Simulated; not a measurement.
**C2H7BN2: energies of removing a hydrogen, by script**

Aim: energies of removing a hydrogen, for C2H7BN2, run from a script.

All numbers are computed with the Python package of the program. Level of theory: B3LYP+D4/cc-pVDZ.

## Step 1: The system

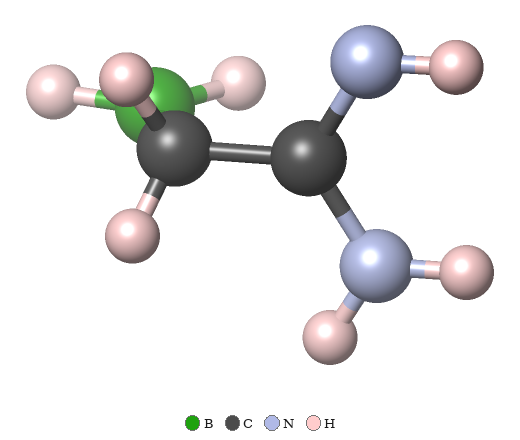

The structure that the script starts from, seen from a chosen angle (boron green, carbon dark grey, nitrogen light blue, hydrogen pink).

No structure file is read: the coordinates are typed or built in the script.

## Step 2: The script

bde_c2h7bn2.py reads:

```python
"""Cost of removing each kind of hydrogen from C2H7BN2, fragments frozen."""

from dataclasses import dataclass

import dft as az


@dataclass
class Options:
    basis: str = "cc-pVDZ"
    xc: str = "b3lyp"
    dispersion: str = "d4"


cfg = Options()


def energy_of(molecule, charge=0, unpaired=0):
    calc = (
        molecule.calculation()
        .basis(gaussian=cfg.basis)  # the orbital basis, by name
        .functional(cfg.xc, dispersion=cfg.dispersion)
    )
    if charge:
        calc = calc.charge(charge)
    if unpaired:
        calc = calc.spin("collinear", total=unpaired)
    return calc.run(threads=1).report["free_energy_ev"]

def without(molecule, index):
    rest = az.Crystal.molecule()
    for i, site in enumerate(molecule.cartesian_sites):
        if i != index:
            rest = rest.atom(site.symbol, site.position_ang)
    return rest


def main() -> None:
    c2h7bn2 = (
        az.Crystal.molecule()
        .atom("B", (-1.3164, 0.9926, 0.7104))
        .atom("C", (-0.1346, 0.0805, 1.015))
        .atom("C", (0.6298, -0.1863, -0.2401))
        .atom("N", (1.7646, 0.5608, -0.508))
        .atom("N", (0.2571, -1.2312, -1.1424))
        .atom("H", (-2.1013, 1.366, 1.5663))
        .atom("H", (-1.5315, 1.4412, -0.3928))
        .atom("H", (-0.4731, -0.8551, 1.4272))
        .atom("H", (0.5143, 0.5837, 1.8258))
        .atom("H", (2.2572, 0.4022, -1.3468))
        .atom("H", (0.7799, -1.4137, -1.9802))
        .atom("H", (-0.5689, -1.7959, -0.9004))
    )

    whole = energy_of(c2h7bn2, 0)
    hydrogen = energy_of(az.Crystal.molecule().atom("H", (0, 0, 0)), 0, 1)
    print(f"E(molecule) = {whole:.5f} eV, E(H) = {hydrogen:.5f} eV")
    for index in [6, 8, 9]:
        radical = energy_of(without(c2h7bn2, index), 0, 1)
        print(f"H{index}: homolysis {(radical + hydrogen - whole):.3f} eV")


if __name__ == "__main__":
    main()
```

## Step 3: The input behind the calls

The engine receives this input (first run):

```yaml
crystal:
  periodic: [false, false, false]
  atoms:
    - { symbol: B, position_ang: [-1.3164, 0.9926, 0.7104] }
    - { symbol: C, position_ang: [-0.1346, 0.0805, 1.015] }
    - { symbol: C, position_ang: [0.6298, -0.1863, -0.2401] }
    - { symbol: "N", position_ang: [1.7646, 0.5608, -0.508] }
    - { symbol: "N", position_ang: [0.2571, -1.2312, -1.1424] }
    - { symbol: H, position_ang: [-2.1013, 1.366, 1.5663] }
    - { symbol: H, position_ang: [-1.5315, 1.4412, -0.3928] }
    - { symbol: H, position_ang: [-0.4731, -0.8551, 1.4272] }
    - { symbol: H, position_ang: [0.5143, 0.5837, 1.8258] }
    - { symbol: H, position_ang: [2.2572, 0.4022, -1.3468] }
    - { symbol: H, position_ang: [0.7799, -1.4137, -1.9802] }
    - { symbol: H, position_ang: [-0.5689, -1.7959, -0.9004] }
basis:
  gaussian:
    orbitals: cc-pVDZ
hamiltonian:
  xc: b3lyp
  dispersion: d4
```

## Step 4: The run

On the command line:

```console
$ python bde_c2h7bn2.py
```

Output:

```text
E(molecule) = -5843.56332 eV, E(H) = -13.63992 eV
H6: homolysis 4.669 eV
H8: homolysis 4.693 eV
H9: homolysis 4.132 eV
```

It took 24 s on 1 thread of Arm Neoverse V1, shared host; peak memory 0.3 GiB.

## Step 5: What changed from run to run

The engine's inputs for some of the other runs:

Run 3, against run 1:

```diff
@@ -10 +9,0 @@
-    - { symbol: H, position_ang: [-1.5315, 1.4412, -0.3928] }
@@ -21,0 +21,3 @@
+magnetization:
+  spin_polarized: true
+  initial_magnetization: 1.0
```

Run 4, against run 1:

```diff
@@ -12 +11,0 @@
-    - { symbol: H, position_ang: [0.5143, 0.5837, 1.8258] }
@@ -21,0 +21,3 @@
+magnetization:
+  spin_polarized: true
+  initial_magnetization: 1.0
```

Run 5, against run 1:

```diff
@@ -13 +12,0 @@
-    - { symbol: H, position_ang: [2.2572, 0.4022, -1.3468] }
@@ -21,0 +21,3 @@
+magnetization:
+  spin_polarized: true
+  initial_magnetization: 1.0
```

## Step 6: What the script built

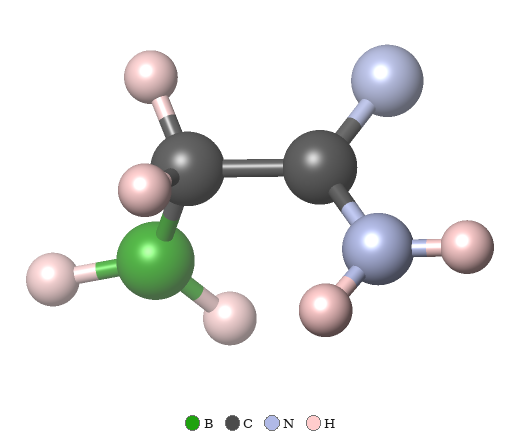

The system of run 5 as the script built it (11 atoms; boron green, carbon dark grey, nitrogen light blue, hydrogen pink).

Lines on the test bed's own set-up are left out of the output.

## Step 7: The runs side by side

From the records of these 5 runs:

```csv
run,system,unpaired or total moment,energy (eV),<S²>,SCF cycles,CPU time (s)
1,C2H7BN2,not set,-5843.5633,0.00,19,3.3
2,H,1,-13.6399,0.75,6,0.05
3,C2H6BN2,1,-5825.2540,0.75,24,6.3
4,C2H6BN2,1,-5825.2300,0.76,36,8.2
5,C2H6BN2,1,-5825.7915,0.76,21,6
```

Totals carry meaning only in balanced differences at one level of theory.

## Step 8: What came out

| quantity | value |
| --- | --- |
| weakest bond to hydrogen among those tried (homolysis) | H9 (counted from 0), 4.132 eV |
| runs compared | 5 |

What this shows: Atoms are numbered as in the script, from 0. The fragments aren't relaxed and zero-point energy is left out, so these aren't bond dissociation enthalpies. All 5 runs converged (6 to 36 cycles). What to keep in mind:
- The geometry is a force-field or estimated start, not a minimum of this method, and the basis set is short of its limit. All parts are taken at fixed geometry, without zero-point energy.
- b3lyp holds the VWN-RPA fit, as in Gaussian; the form of ORCA and Turbomole is b3lyp5.
